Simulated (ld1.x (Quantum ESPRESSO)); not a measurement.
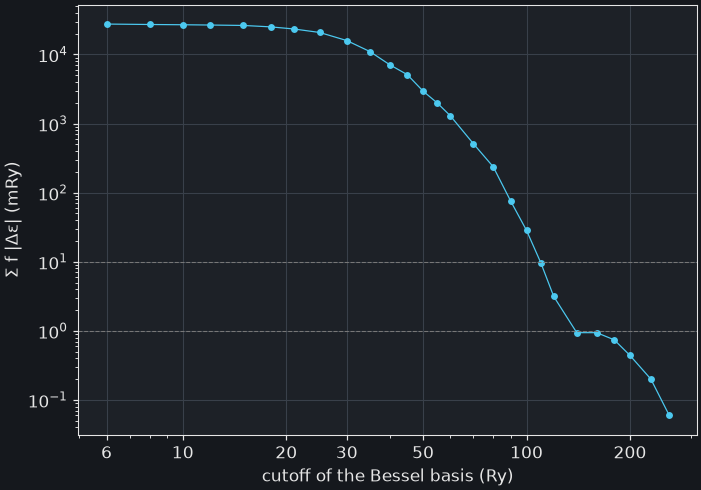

Fig. 1: The pseudo-atom Hamiltonian at the reference potential is diagonalised in spherical Bessel functions (20 bohr box) up to the cutoff. Curve: occupation-weighted sum of the valence levels' distances from their values at 400 Ry.

- Error at 35 Ry: about 11000 mRy.
- Cutoffs for 10 and 1 mRy in the occupation-weighted sum of levels: 110 Ry and 140 Ry, on the ladder of cutoffs that was run. The potential isn't sound: the pseudo-atom misses its own reference levels by up to 0.52 eV.

# Run report: Sb, pseudopotential generation (part 1 of 2)

Antimony (Sb, Z = 51), core [Kr], reference valence 4d10 5s2 5p2 (an ion of charge +1), valence charge 15. Computed at this level: TM potential, LDA (PZ), fully relativistic, made with ld1.x (Quantum ESPRESSO) 7.5.

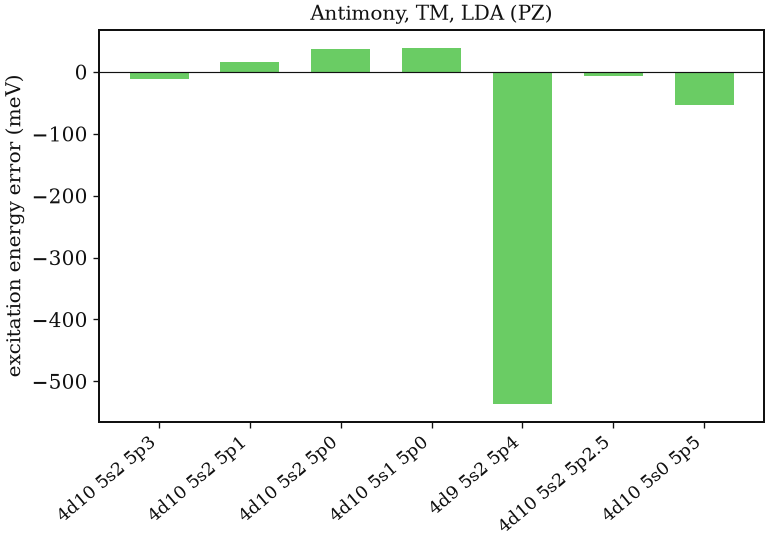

Fig. 2: Errors, all-electron minus pseudo, of the energies of valence configurations relative to the unpolarised reference 4d10 5s2 5p2.

- Worst configuration: 4d9 5s2 5p4 (neutral): the error is -537 meV on an all-electron energy of +22.42 eV relative to the reference, or 2.4 %. Note that the pseudo-atom misses its own reference levels by up to 0.52 eV.
- Errors in meV: 4d10 5s2 5p3: -11; 4d10 5s2 5p1: +16; 4d10 5s2 5p0: +37; 4d10 5s1 5p0: +39; 4d9 5s2 5p4: -537; 4d10 5s2 5p2.5: -5.8; 4d10 5s0 5p5: -54.
- Configurations within 10 meV and within 50 meV: 1 and 5 of 7.

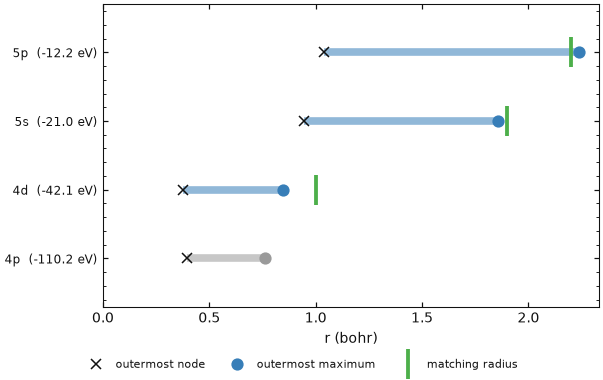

Fig. 3: Outer shells of the all-electron reference atom: each bar runs from the outermost node (or the nucleus) to the outermost maximum of u(r); the tick is the radius chosen for the pseudo-wave. Shells without a tick have no pseudo-wave of their own. Levels, nodes and maxima are from ld1.x, scalar-relativistic.

- Radii against the shells: 4d: 1.00 bohr, outside the maximum; 5s: 1.90 bohr, outside the maximum; 5p: 2.20 bohr, between node and maximum.

These pictures come from the run below.

## Input
```
 &input
   title='Sb', zed=51., rel=2, dft='PZ', iswitch=3,
   config='[Kr] 4d10 5s2 5p2', rel_dist='average',
   nld=5, rlderiv=2.40, eminld=-5.0, emaxld=5.0, deld=0.02
 /
 &inputp
   pseudotype=2, tm=.true., lloc=1,
   nlcc=.true., rcore=0.55,
   file_pseudopw='Sb.UPF', file_wfcaegen='ae.wfc', file_wfcncgen='nc.wfc', file_beta='beta', file_chi='chi'
 /
3
5S  1  0   2.00   0.00  1.90  1.90  0.0
4D  3  2  10.00   0.00  1.00  1.00  0.0
5P  2  1   2.00   0.00  2.20  2.20  0.0
 &test
   configts(1)='4d10 5s2 5p2'
 /
```

## Input of the test run
```
 &input
   title='Sb', zed=51., rel=2, dft='PZ', iswitch=2,
   config='[Kr] 4d10 5s2 5p2', rel_dist='average'
 /
 &test
   file_pseudo='Sb.UPF', nconf=8,
   configts(1)='4d10 5s2 5p2',
   configts(2)='4d10 5s2 5p3',
   configts(3)='4d10 5s2 5p1',
   configts(4)='4d10 5s2 5p0',
   configts(5)='4d10 5s1 5p0',
   configts(6)='4d9 5s2 5p4',
   configts(7)='4d10 5s2 5p2.5',
   configts(8)='4d10 5s0 5p5'
 /
```

Run as:
```bash
ld1.x < Sb.in > Sb.out
```

## Log
```
     Program LD1 v.7.5
     --------------------------- All-electron run ----------------------------

     Sb
     dirac relativistic calculation

     atomic number is 51.00
     dft =PZ   lsd =0 sic =0 latt =0  beta=0.20 tr2=1.0E-14
     Exchange-correlation= PZ
                           (   1   1   0   0   0   0   0)
     mesh =1243 r(mesh) =  98.80758 a.u. xmin = -7.00 dx = 0.01250
     1 Ry =  13.60569312 eV, c = 137.03599908

     n l j   nl                  e(Ry)          e(Ha)          e(eV)
     Spin orbit split results
     1 0 0.5 1S 1( 2.00)     -2223.9811     -1111.9906    -30258.8049
     2 0 0.5 2S 1( 2.00)      -338.9266      -169.4633     -4611.3306
     2 1 0.5 2P 1( 2.00)      -317.2879      -158.6440     -4316.9220
     2 1 1.5 2P 1( 4.00)      -298.8057      -149.4028     -4065.4583
     3 0 0.5 3S 1( 2.00)       -66.9199       -33.4600      -910.4918
     3 1 0.5 3P 1( 2.00)       -58.0613       -29.0307      -789.9645
     3 1 1.5 3P 1( 4.00)       -54.6519       -27.3259      -743.5764
     4 0 0.5 4S 1( 2.00)       -11.5351        -5.7675      -156.9427
     4 1 0.5 4P 1( 2.00)        -8.5340        -4.2670      -116.1107
     4 1 1.5 4P 1( 4.00)        -7.8961        -3.9481      -107.4323
     3 2 1.5 3D 1( 4.00)       -38.9491       -19.4745      -529.9290
     3 2 2.5 3D 1( 6.00)       -38.2397       -19.1198      -520.2774
     4 2 1.5 4D 1( 4.00)        -3.1469        -1.5735       -42.8161
     4 2 2.5 4D 1( 6.00)        -3.0547        -1.5274       -41.5614
     5 0 0.5 5S 1( 2.00)        -1.5394        -0.7697       -20.9447
     5 1 0.5 5P 1( 0.67)        -0.9378        -0.4689       -12.7596
     5 1 1.5 5P 1( 1.33)        -0.8816        -0.4408       -11.9953
     Averaged results
     1 0     1S 1( 2.00)     -2223.9811     -1111.9906    -30258.8049
     2 0     2S 1( 2.00)      -338.9266      -169.4633     -4611.3306
     2 1     2P 1( 6.00)      -304.9664      -152.4832     -4149.2795
     3 0     3S 1( 2.00)       -66.9199       -33.4600      -910.4918
     3 1     3P 1( 6.00)       -55.7883       -27.8942      -759.0391
     4 0     4S 1( 2.00)       -11.5351        -5.7675      -156.9427
     4 1     4P 1( 6.00)        -8.1087        -4.0544      -110.3251
     3 2     3D 1(10.00)       -38.5234       -19.2617      -524.1380
     4 2     4D 1(10.00)        -3.0916        -1.5458       -42.0633
     5 0     5S 1( 2.00)        -1.5394        -0.7697       -20.9447
     5 1     5P 1( 2.00)        -0.9004        -0.4502       -12.2500

     final scf error:  6.5E-15 reached in  32 iterations

     Etot =  -12955.392335 Ry,   -6477.696168 Ha, -176267.092403 eV

     Ekin =   13667.953721 Ry,    6833.976861 Ha,  185961.983953 eV
     Encl =  -31439.747186 Ry,  -15719.873593 Ha, -427759.552070 eV
     Eh   =    5146.002924 Ry,    2573.001462 Ha,   70014.936597 eV
     Exc  =    -329.601796 Ry,    -164.800898 Ha,   -4484.460883 eV

     normalization and overlap integrals

     s(1S/1S) =  1.000000  <r> =   0.0284  <r2> =    0.0011  r(max) =   0.0184
     s(2S/2S) =  1.000000  <r> =   0.1223  <r2> =    0.0177  r(max) =   0.1034
     s(2P/2P) =  1.000000  <r> =   0.1033  <r2> =    0.0131  r(max) =   0.0805
     s(2P/2P) =  1.000000  <r> =   0.1088  <r2> =    0.0144  r(max) =   0.0846
     s(3S/3S) =  1.000000  <r> =   0.3308  <r2> =    0.1252  r(max) =   0.2991
     s(3P/3P) =  1.000000  <r> =   0.3212  <r2> =    0.1199  r(max) =   0.2881
     s(3P/3P) =  1.000000  <r> =   0.3326  <r2> =    0.1284  r(max) =   0.2954
     s(4S/4S) =  1.000000  <r> =   0.7907  <r2> =    0.7077  r(max) =   0.7266
     s(4P/4P) =  1.000000  <r> =   0.8321  <r2> =    0.7914  r(max) =   0.7450
     s(4P/4P) =  1.000000  <r> =   0.8618  <r2> =    0.8489  r(max) =   0.7735
     s(3D/3D) =  1.000000  <r> =   0.3035  <r2> =    0.1094  r(max) =   0.2419
     s(3D/3D) =  1.000000  <r> =   0.3071  <r2> =    0.1118  r(max) =   0.2449
     s(4D/4D) =  1.000000  <r> =   1.0222  <r2> =    1.2346  r(max) =   0.8442
     s(4D/4D) =  1.000000  <r> =   1.0355  <r2> =    1.2675  r(max) =   0.8549
     s(5S/5S) =  1.000000  <r> =   2.1506  <r2> =    5.2335  r(max) =   1.8555
     s(5P/5P) =  1.000000  <r> =   2.5868  <r2> =    7.6416  r(max) =   2.1829
     s(5P/5P) =  1.000000  <r> =   2.6892  <r2> =    8.2531  r(max) =   2.2664

     ------------------------ End of All-electron run ------------------------

     --------------------- Generating NC pseudopotential ---------------------

      Generating local pot.: lloc=1, j= 0.50, matching radius rcloc =   2.2000

      Generating local pot.: lloc=1, j= 1.50, matching radius rcloc =   2.2000

      Computing core charge for nlcc:

       r > 0.55 : true rho core
       r < 0.55 : rho core = a sin(br)/r    a=  41.54  b=   4.24

      Integrated core pseudo-charge :  13.29

     Fully relativistic calculation: |psi|^2

     Wfc 5S LC norm =  0.99990670 SC norm =  0.00008967 missing  0.00000363

     Wfc 4D LC norm =  0.99963515 SC norm =  0.00036480 missing  0.00000004

     Wfc 4D LC norm =  0.99964328 SC norm =  0.00035633 missing  0.00000039

      Wfc   5S  rcut= 1.903  Using Troullier-Martins method

      Wfc   4D  rcut= 0.993  Using Troullier-Martins method

      Wfc   4D  rcut= 0.993  Using Troullier-Martins method

     ------------------- End of pseudopotential generation -------------------

     --------------------------- All-electron run ----------------------------

     Sb
     dirac relativistic calculation

     atomic number is 51.00
     dft =PZ   lsd =0 sic =0 latt =0  beta=0.20 tr2=1.0E-14
     Exchange-correlation= PZ
                           (   1   1   0   0   0   0   0)
     mesh =1243 r(mesh) =  98.80758 a.u. xmin = -7.00 dx = 0.01250
     1 Ry =  13.60569312 eV, c = 137.03599908

     n l j   nl                  e(Ry)          e(Ha)          e(eV)
     Spin orbit split results
     1 0 0.5 1S 1( 2.00)     -2223.9811     -1111.9906    -30258.8049
     2 0 0.5 2S 1( 2.00)      -338.9266      -169.4633     -4611.3306
     2 1 0.5 2P 1( 2.00)      -317.2879      -158.6440     -4316.9220
     2 1 1.5 2P 1( 4.00)      -298.8057      -149.4028     -4065.4583
     3 0 0.5 3S 1( 2.00)       -66.9199       -33.4600      -910.4918
     3 1 0.5 3P 1( 2.00)       -58.0613       -29.0307      -789.9645
     3 1 1.5 3P 1( 4.00)       -54.6519       -27.3259      -743.5764
     4 0 0.5 4S 1( 2.00)       -11.5351        -5.7675      -156.9427
     4 1 0.5 4P 1( 2.00)        -8.5340        -4.2670      -116.1107
     4 1 1.5 4P 1( 4.00)        -7.8961        -3.9481      -107.4323
     3 2 1.5 3D 1( 4.00)       -38.9491       -19.4745      -529.9290
     3 2 2.5 3D 1( 6.00)       -38.2397       -19.1198      -520.2774
     4 2 1.5 4D 1( 4.00)        -3.1469        -1.5735       -42.8161
     4 2 2.5 4D 1( 6.00)        -3.0547        -1.5274       -41.5614
     5 0 0.5 5S 1( 2.00)        -1.5394        -0.7697       -20.9447
     5 1 0.5 5P 1( 0.67)        -0.9378        -0.4689       -12.7596
     5 1 1.5 5P 1( 1.33)        -0.8816        -0.4408       -11.9953
     Averaged results
     1 0     1S 1( 2.00)     -2223.9811     -1111.9906    -30258.8049
     2 0     2S 1( 2.00)      -338.9266      -169.4633     -4611.3306
     2 1     2P 1( 6.00)      -304.9664      -152.4832     -4149.2795
     3 0     3S 1( 2.00)       -66.9199       -33.4600      -910.4918
     3 1     3P 1( 6.00)       -55.7883       -27.8942      -759.0391
     4 0     4S 1( 2.00)       -11.5351        -5.7675      -156.9427
     4 1     4P 1( 6.00)        -8.1087        -4.0544      -110.3251
     3 2     3D 1(10.00)       -38.5234       -19.2617      -524.1380
     4 2     4D 1(10.00)        -3.0916        -1.5458       -42.0633
     5 0     5S 1( 2.00)        -1.5394        -0.7697       -20.9447
     5 1     5P 1( 2.00)        -0.9004        -0.4502       -12.2500

     final scf error:  6.5E-15 reached in  32 iterations

     Etot =  -12955.392335 Ry,   -6477.696168 Ha, -176267.092403 eV

     Ekin =   13667.953721 Ry,    6833.976861 Ha,  185961.983953 eV
     Encl =  -31439.747186 Ry,  -15719.873593 Ha, -427759.552070 eV
     Eh   =    5146.002924 Ry,    2573.001462 Ha,   70014.936597 eV
     Exc  =    -329.601796 Ry,    -164.800898 Ha,   -4484.460883 eV

     normalization and overlap integrals

     s(1S/1S) =  1.000000  <r> =   0.0284  <r2> =    0.0011  r(max) =   0.0184
     s(2S/2S) =  1.000000  <r> =   0.1223  <r2> =    0.0177  r(max) =   0.1034
     s(2P/2P) =  1.000000  <r> =   0.1033  <r2> =    0.0131  r(max) =   0.0805
     s(2P/2P) =  1.000000  <r> =   0.1088  <r2> =    0.0144  r(max) =   0.0846
     s(3S/3S) =  1.000000  <r> =   0.3308  <r2> =    0.1252  r(max) =   0.2991
     s(3P/3P) =  1.000000  <r> =   0.3212  <r2> =    0.1199  r(max) =   0.2881
     s(3P/3P) =  1.000000  <r> =   0.3326  <r2> =    0.1284  r(max) =   0.2954
     s(4S/4S) =  1.000000  <r> =   0.7907  <r2> =    0.7077  r(max) =   0.7266
     s(4P/4P) =  1.000000  <r> =   0.8321  <r2> =    0.7914  r(max) =   0.7450
     s(4P/4P) =  1.000000  <r> =   0.8618  <r2> =    0.8489  r(max) =   0.7735
     s(3D/3D) =  1.000000  <r> =   0.3035  <r2> =    0.1094  r(max) =   0.2419
     s(3D/3D) =  1.000000  <r> =   0.3071  <r2> =    0.1118  r(max) =   0.2449
     s(4D/4D) =  1.000000  <r> =   1.0222  <r2> =    1.2346  r(max) =   0.8442
     s(4D/4D) =  1.000000  <r> =   1.0355  <r2> =    1.2675  r(max) =   0.8549
     s(5S/5S) =  1.000000  <r> =   2.1506  <r2> =    5.2335  r(max) =   1.8555
     s(5P/5P) =  1.000000  <r> =   2.5868  <r2> =    7.6416  r(max) =   2.1829
     s(5P/5P) =  1.000000  <r> =   2.6892  <r2> =    8.2531  r(max) =   2.2664

     ------------------------ End of All-electron run ------------------------

     Computing logarithmic derivative in   2.39754
     Computing logarithmic derivative in   2.39754
     Computing the partial wave expansion
     R is outside the sphere for l=    0 j= 0.50
       no projector for channel:   1
       no projector for channel:   1
     R is outside the sphere for l=    2 j= 1.50
     R is outside the sphere for l=    2 j= 2.50

     ---------------------- Testing the pseudopotential ----------------------

     Sb
     dirac relativistic calculation

     atomic number is 51.00   valence charge is 15.00
     dft =PZ   lsd =0 sic =0 latt =0  beta=0.20 tr2=1.0E-14
     mesh =1243 r(mesh) =  98.80758 xmin = -7.00 dx = 0.01250

     n l  j  nl             e AE (Ry)       e PS (Ry)    De AE-PS (Ry)
     3 2 1.5 4D   1( 4.00)       -3.14693       -3.14674       -0.00019
     3 2 2.5 4D   1( 6.00)       -3.05470       -3.05485        0.00014
     1 0 0.5 5S   1( 2.00)       -1.53941       -1.53941        0.00001
     2 1 0.5 5P   1( 0.67)       -0.93781       -0.89941       -0.03840  !
     2 1 1.5 5P   1( 1.33)       -0.88164       -0.89941        0.01778  !

     eps = 9.9E-15  iter = 10

     Etot =  -12955.392335 Ry,   -6477.696168 Ha, -176267.092403 eV
     Etotps =  -193.523500 Ry,     -96.761750 Ha,   -2633.021359 eV

     Ekin =     115.454833 Ry,      57.727416 Ha,    1570.843026 eV
     Encl =    -247.716032 Ry,    -123.858016 Ha,   -3370.348319 eV
     Ehrt =     129.895370 Ry,      64.947685 Ha,    1767.316536 eV
     Ecxc =     -55.896366 Ry,     -27.948183 Ha,    -760.508797 eV
     (Ecc =     -30.787431 Ry,     -15.393716 Ha,    -418.884340 eV)
     Epseu=    -135.261305 Ry,     -67.630652 Ha,   -1840.323805 eV

     ---------------------- End of pseudopotential test ----------------------
```

## Output of the test run (extracts)
```
     ---------------------- Testing the pseudopotential ----------------------

     Sb
     dirac relativistic calculation

     atomic number is 51.00   valence charge is 15.00
     dft =PZ   lsd =0 sic =0 latt =0  beta=0.20 tr2=1.0E-14
     mesh =1243 r(mesh) =  98.80758 xmin = -7.00 dx = 0.01250

     n l  j  nl             e AE (Ry)       e PS (Ry)    De AE-PS (Ry)
     3 2 1.5 4D   1( 4.00)       -3.14693       -3.14674       -0.00019
     3 2 2.5 4D   1( 6.00)       -3.05470       -3.05485        0.00014
     1 0 0.5 5S   1( 2.00)       -1.53941       -1.53941        0.00001
     2 1 0.5 5P   1( 0.67)       -0.93781       -0.89941       -0.03840  !
     2 1 1.5 5P   1( 1.33)       -0.88164       -0.89941        0.01778  !

     eps = 1.7E-15  iter = 11

     Etot =  -12955.392335 Ry,   -6477.696168 Ha, -176267.092403 eV
     Etotps =  -193.523499 Ry,     -96.761750 Ha,   -2633.021345 eV

     Ekin =     115.454833 Ry,      57.727417 Ha,    1570.843031 eV
     Encl =    -247.716032 Ry,    -123.858016 Ha,   -3370.348312 eV
     Ehrt =     129.895369 Ry,      64.947684 Ha,    1767.316528 eV
     Ecxc =     -55.896366 Ry,     -27.948183 Ha,    -760.508796 eV
     (Ecc =     -30.787431 Ry,     -15.393716 Ha,    -418.884340 eV)
     Epseu=    -135.261304 Ry,     -67.630652 Ha,   -1840.323797 eV

     ---------------------- End of pseudopotential test ----------------------

     ---------------------- Testing the pseudopotential ----------------------

     Sb
     dirac relativistic calculation

     atomic number is 51.00   valence charge is 15.00
     dft =PZ   lsd =0 sic =0 latt =0  beta=0.20 tr2=1.0E-14
     mesh =1243 r(mesh) =  98.80758 xmin = -7.00 dx = 0.01250

     n l  j  nl             e AE (Ry)       e PS (Ry)    De AE-PS (Ry)
     3 2 1.5 4D   1( 4.00)       -2.51883       -2.52331        0.00448
     3 2 2.5 4D   1( 6.00)       -2.42682       -2.43153        0.00471
     1 0 0.5 5S   1( 2.00)       -0.96110       -0.96157        0.00048
     2 1 0.5 5P   1( 1.00)       -0.39946       -0.36776       -0.03170  !
     2 1 1.5 5P   1( 2.00)       -0.35302       -0.36776        0.01474  !

     eps = 5.8E-15  iter = 16

     Etot =  -12956.019884 Ry,   -6478.009942 Ha, -176275.630633 eV
     Etotps =  -194.150243 Ry,     -97.075122 Ha,   -2641.548628 eV
     dEtot_ae =      -0.627548 Ry
     dEtot_ps =      -0.626744 Ry,   Delta E=      -0.000805 Ry

     Ekin =     115.683558 Ry,      57.841779 Ha,    1573.954989 eV
     Encl =    -257.128195 Ry,    -128.564097 Ha,   -3498.407309 eV
     Ehrt =     138.751426 Ry,      69.375713 Ha,    1887.809323 eV
     Ecxc =     -56.366882 Ry,     -28.183441 Ha,    -766.910496 eV
     (Ecc =     -30.787431 Ry,     -15.393716 Ha,    -418.884340 eV)
     Epseu=    -135.090151 Ry,     -67.545075 Ha,   -1837.995135 eV

     ---------------------- End of pseudopotential test ----------------------

     ---------------------- Testing the pseudopotential ----------------------

     Sb
     dirac relativistic calculation

     atomic number is 51.00   valence charge is 15.00
     dft =PZ   lsd =0 sic =0 latt =0  beta=0.20 tr2=1.0E-14
     mesh =1243 r(mesh) =  98.80758 xmin = -7.00 dx = 0.01250

     n l  j  nl             e AE (Ry)       e PS (Ry)    De AE-PS (Ry)
     3 2 1.5 4D   1( 4.00)       -3.87445       -3.86706       -0.00738  !
     3 2 2.5 4D   1( 6.00)       -3.78182       -3.77494       -0.00688  !
     1 0 0.5 5S   1( 2.00)       -2.19089       -2.19021       -0.00068
     2 1 0.5 5P   1( 0.33)       -1.54608       -1.50030       -0.04578  !
     2 1 1.5 5P   1( 0.67)       -1.47949       -1.50030        0.02080  !

     eps = 4.6E-15  iter =  9

     Etot =  -12954.196168 Ry,   -6477.098084 Ha, -176250.817714 eV
     Etotps =  -192.328503 Ry,     -96.164251 Ha,   -2616.762587 eV
     dEtot_ae =       1.196168 Ry
     dEtot_ps =       1.194997 Ry,   Delta E=       0.001171 Ry

     Ekin =     115.124671 Ry,      57.562336 Ha,    1566.350946 eV
     Encl =    -236.850506 Ry,    -118.425253 Ha,   -3222.515300 eV
     Ehrt =     120.330252 Ry,      60.165126 Ha,    1637.176488 eV
     Ecxc =     -55.356018 Ry,     -27.678009 Ha,    -753.156999 eV
     (Ecc =     -30.787431 Ry,     -15.393716 Ha,    -418.884340 eV)
     Epseu=    -135.576902 Ry,     -67.788451 Ha,   -1844.617722 eV

     ---------------------- End of pseudopotential test ----------------------
```

(Continued in part 2.) Outcome of the run: generated; no spin-orbit splitting in 5p; the pseudo-atom misses its reference levels by up to 0.52 eV (5p).

Time and hardware: the run behind this took 1.5 s (wall time) on one thread (processor not recorded).
